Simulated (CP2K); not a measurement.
# [CH8NOSi2]− (SMILES CO[SiH2][N-][SiH3]): PM3

What is the vertical ionisation energy of [CH8NOSi2]− at PM3? 

Program for the calculation: CP2K 2026.2.

3 further runs of the same task are left out: 3 set aside as unsound or not needed.

## Step 1: Starting point

[CH8NOSi2]− has 13 atoms, charge -1, and is taken as a singlet. As SMILES, `CO[SiH2][N-][SiH3]`. Geometry: relaxed at GFN2-xTB. This is one conformer, not always the lowest.

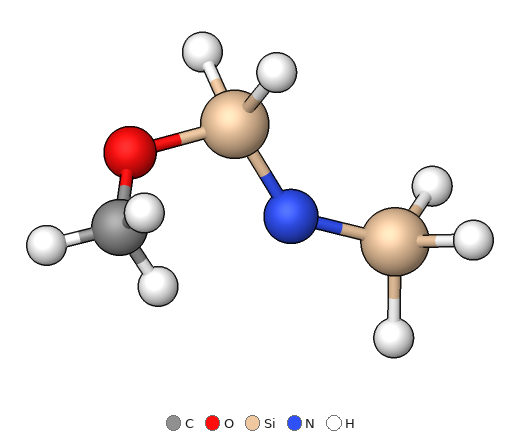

The structure, seen from a chosen angle (carbon grey, oxygen red, silicon light orange, nitrogen blue, hydrogen white).

## Step 2: Energy and forces at PM3

Input file job.inp:

```
&global
  project job
  run_type ENERGY_FORCE
  print_level MEDIUM
&end global

&force_eval
  method QUICKSTEP
  &dft
    charge -1
    &qs
      method PM3
      eps_default 1.0E-10
      &se
        &coulomb
          cutoff [angstrom] 50
          rc_range [angstrom] 0
        &end coulomb
        &exchange
          cutoff [angstrom] 50
          rc_range [angstrom] 0
        &end exchange
      &end se
    &end qs
    &poisson
      periodic NONE
      poisson_solver ANALYTIC
    &end poisson
    &scf
      scf_guess ATOMIC
      eps_scf 1.0E-06
      max_scf 80
      added_mos 2
      &diagonalization
        algorithm STANDARD
      &end diagonalization
      &mixing
        method DIRECT_P_MIXING
        alpha 0.4
      &end mixing
    &end scf
    &print
      &moments
        periodic F
        reference COM
        max_moment 1
      &end moments
      &mo ON
        energies T
        occupation_numbers T
        ndigits 6
        &each
          qs_scf 0
        &end each
        add_last NUMERIC
      &end mo
      &hirshfeld OFF
      &end hirshfeld
    &end print
  &end dft
  &subsys
    &cell
      abc 15 15.2 14.8
      periodic NONE
    &end cell
    &coord
      SCALED T
      C    0.37742633   0.61185822   0.58522568
      O    0.46504100   0.63744178   0.59082095
      Si   0.54573900   0.56359178   0.57272162
      N    0.52400433   0.50339572   0.48128986
      Si   0.56857967   0.41804836   0.42663649
      H    0.35762300   0.57247007   0.64437432
      H    0.33473300   0.67057072   0.58258716
      H    0.36567767   0.57196941   0.52476892
      H    0.55374233   0.51523980   0.66081351
      H    0.61956567   0.62852204   0.57443311
      H    0.56228500   0.32942928   0.47083851
      H    0.52069700   0.40687730   0.33918649
      H    0.66526700   0.42222336   0.40166014
    &end coord
  &end subsys
  &print
    &forces ON
    &end forces
  &end print
&end force_eval
```

On the command line:

```sh
$ OMP_NUM_THREADS=1 cp2k.psmp job.inp > job.out
```

Log:

```text
CP2K| version string:                                       CP2K version 2026.2
[...]
 GLOBAL| Method name                                                        CP2K
[...]
 GLOBAL| Run type                                                   ENERGY_FORCE
[...]
                             - Atoms:                                         13
[...]
                             - Spherical basis functions:                     28
[...]
 Number of electrons:                                                         32
[...]
     1 P_Mix/Diag. 0.40E+00    0.0     0.77182750       -24.3190496275 -2.43E+01
[...]
    19 DIIS/Diag.  0.19E-06    0.0     0.00000089       -31.0263493638 -8.66E-12
  *** SCF run converged in    19 steps ***
  Core-core repulsion energy [eV]:                           2026.39513141973180
  Core Hamiltonian energy [eV]:                             -1316.72777930412462
  Two-electron integral energy [eV]:                        -3107.87450864239690
  Electronic energy [eV]:                                   -2870.66503362532285
  Total energy [eV]:                                         -844.26990220559117
  Atomic reference energy [eV]:                               840.71757286971592
  Heat of formation [kcal/mol]:                               -81.91866705500898
[...]
 SE_DIPOLE| Moment [Debye]          1.25191136      -0.50213935      -1.06068145
 SE_DIPOLE| Derivative [a.u.]       0.00000000       0.00000000       0.00000000
 ENERGY| Total FORCE_EVAL ( QS ) energy [hartree]            -31.026349363786643
 FORCES| Atomic forces [hartree/bohr]
 FORCES|   Atom     x               y               z               |f|
 FORCES|      1 -4.60795836E-03 -8.01021015E-03 -1.76208911E-03   9.40753448E-03
 FORCES|      2 -3.11910400E-02  3.29855961E-02  6.80763247E-03   4.59050584E-02
 FORCES|      3  2.85751216E-02 -1.86104711E-02  1.02684051E-02   3.56135838E-02
 FORCES|      4 -2.52139303E-02  1.23056063E-02 -1.43817787E-02   3.15278573E-02
 FORCES|      5  1.36483030E-02 -1.36737340E-02 -7.78104263E-04   1.93352689E-02
 FORCES|      6 -2.23465025E-04  1.23541947E-03  9.75273292E-04   1.58976598E-03
 FORCES|      7  3.20743332E-03  1.28524645E-03  4.89539207E-04   3.48986182E-03
 FORCES|      8 -3.70560581E-03 -6.08405468E-05 -1.94892578E-03   4.18730554E-03
 FORCES|      9  2.87975599E-03 -5.54172268E-03  9.43895137E-03   1.13180161E-02
 FORCES|     10  1.44649336E-02  5.70855940E-03 -1.24166099E-03   1.56001179E-02
 FORCES|     11 -7.76160565E-04 -6.06307828E-03  2.27754876E-03   6.52307993E-03
 FORCES|     12 -3.43102646E-03 -1.39877768E-03 -7.17092866E-03   8.07160079E-03
 FORCES|     13  6.37363907E-03 -1.61593242E-04 -2.97386272E-03   7.03514370E-03
[...]
```

It took 0.42 s on 1 thread of Arm Neoverse N1, shared host; peak memory 0.14 GiB.

## Step 3: Doublet neutral CH8NOSi2, same level

Input file job.inp:

```
&global
    project_name job
    run_type ENERGY_FORCE
    print_level MEDIUM
&end global

&force_eval
    method QUICKSTEP
    &dft
        charge 0
        multiplicity 2
        lsd T
        # Quickstep
        &qs
            method PM3
            eps_default 1.0E-10
            &se
                &coulomb
                    cutoff [angstrom] 50
                    rc_range [angstrom] 0
                &end coulomb
                &exchange
                    cutoff [angstrom] 50
                    rc_range [angstrom] 0
                &end exchange
            &end se
        &end qs
        &poisson
            periodic NONE
            poisson_solver ANALYTIC
        &end poisson
        &scf
            scf_guess ATOMIC
            eps_scf 1.0E-06
            max_scf 80
            &diagonalization
                algorithm STANDARD
            &end diagonalization
            &mixing
                method DIRECT_P_MIXING
                alpha 0.4
            &end mixing
        &end scf
        # extra output
        &print
            &moments
                periodic F
                reference COM
                max_moment 1
            &end moments
            &mo ON
                energies T
                occupation_numbers T
                ndigits 6
                &each
                    qs_scf 0
                &end each
                add_last NUMERIC
            &end mo
            &hirshfeld OFF
            &end hirshfeld
        &end print
    &end dft
    # atoms, cell and kinds
    &subsys
        # vacuum box
        &cell
            abc [angstrom] 15 15.2 14.8
            periodic NONE
        &end cell
        &coord
            SCALED T
            C    0.37742633   0.61185822   0.58522568
            O    0.46504100   0.63744178   0.59082095
            Si   0.54573900   0.56359178   0.57272162
            N    0.52400433   0.50339572   0.48128986
            Si   0.56857967   0.41804836   0.42663649
            H    0.35762300   0.57247007   0.64437432
            H    0.33473300   0.67057072   0.58258716
            H    0.36567767   0.57196941   0.52476892
            H    0.55374233   0.51523980   0.66081351
            H    0.61956567   0.62852204   0.57443311
            H    0.56228500   0.32942928   0.47083851
            H    0.52069700   0.40687730   0.33918649
            H    0.66526700   0.42222336   0.40166014
        &end coord
    &end subsys
    &print
        &forces ON
        &end forces
    &end print
&end force_eval
```

On the command line:

```sh
$ OMP_NUM_THREADS=1 cp2k.psmp -i job.inp > job.out 2>&1
```

Log:

```text
CP2K| version string:                                       CP2K version 2026.2
[...]
 GLOBAL| Method name                                                        CP2K
[...]
 GLOBAL| Run type                                                   ENERGY_FORCE
[...]
                             - Atoms:                                         13
[...]
                             - Spherical basis functions:                     28
[...]
 Number of electrons:                                                         16
[...]
     1 P_Mix/Diag. 0.40E+00    0.0     0.39457196       -24.1057458642 -2.41E+01
[...]
    33 DIIS/Diag.  0.44E-06    0.0     0.00000063       -30.9788293816 -3.45E-12
  *** SCF run converged in    33 steps ***
  Core-core repulsion energy [eV]:                           2026.39513141973180
  Core Hamiltonian energy [eV]:                             -1291.18974352895589
  Two-electron integral energy [eV]:                        -3156.36441124069643
  Electronic energy [eV]:                                   -2869.37194914930433
  Total energy [eV]:                                         -842.97681772957242
  Atomic reference energy [eV]:                               840.71757286971592
  Heat of formation [kcal/mol]:                               -52.09942828252022
[...]
 SE_DIPOLE| Moment [Debye]         -1.10966603       1.85065684       0.07363022
 SE_DIPOLE| Derivative [a.u.]       0.00000000       0.00000000       0.00000000
 ENERGY| Total FORCE_EVAL ( QS ) energy [hartree]            -30.978829381604868
 FORCES| Atomic forces [hartree/bohr]
 FORCES|   Atom     x               y               z               |f|
 FORCES|      1 -1.23480344E-02 -7.69646793E-03  1.08511748E-03   1.45906495E-02
 FORCES|      2 -2.01795168E-02  2.54594307E-02  2.15972561E-03   3.25585615E-02
 FORCES|      3  1.35585273E-02  1.63597072E-02  3.67496468E-02   4.24500909E-02
 FORCES|      4 -1.50037662E-02  4.27022981E-03 -7.32738820E-03   1.72348043E-02
 FORCES|      5  1.72571967E-02 -3.49306477E-02 -2.75366645E-02   4.77098405E-02
 FORCES|      6  9.22850586E-04  1.21469574E-03  3.09684132E-04   1.55661274E-03
 FORCES|      7  4.96366879E-03  8.05759498E-04  9.41601171E-05   5.02952506E-03
 FORCES|      8 -3.60478870E-03  1.99937218E-04 -2.17410722E-03   4.21440608E-03
 FORCES|      9  3.56142954E-03 -9.66807980E-03  1.40582871E-04   1.03041405E-02
 FORCES|     10  1.42107621E-02 -1.19290822E-03 -6.01797146E-03   1.54785261E-02
 FORCES|     11 -2.96623455E-03  1.72217022E-03  5.01844843E-03   6.07858884E-03
 FORCES|     12 -1.97684190E-03 -8.87231194E-04 -4.33223758E-03   4.84389983E-03
 FORCES|     13  1.60474753E-03  4.34340443E-03  1.83100353E-03   4.97925201E-03
[...]
```

Wall time 0.5 s (1 thread of Arm Neoverse N1, shared host); peak memory 0.14 GiB.

## Step 4: Summary of results

Level: PM3.

| quantity | value |
| --- | --- |
| singlet [CH8NOSi2]−: total energy | -31.02635 Eh |
| singlet [CH8NOSi2]−: HOMO energy | -2.46 eV |
| singlet [CH8NOSi2]−: LUMO energy | 5.29 eV |
| singlet [CH8NOSi2]−: HOMO–LUMO gap | 7.75 eV |
| singlet [CH8NOSi2]−: heat of formation at this unrelaxed shape | -81.9 kcal/mol |
| singlet [CH8NOSi2]−: largest force on an atom | 2.361 eV/Å |
| doublet neutral CH8NOSi2: total energy | -30.97883 Eh |
| doublet neutral CH8NOSi2: dipole moment | 2.16 D |
| doublet neutral CH8NOSi2: HOMO energy (highest over α and β) | -8.81 eV |
| doublet neutral CH8NOSi2: heat of formation at this unrelaxed shape | -52.1 kcal/mol |
| doublet neutral CH8NOSi2: largest force on an atom | 2.453 eV/Å |
| vertical detachment energy (to the doublet neutral) | 1.293 eV |

The vertical ionisation energy comes to 1.29 eV (30 kcal/mol). The largest force (singlet [CH8NOSi2]−) is 2.36 eV/Å: the shape isn't a stationary point for this species at this level.
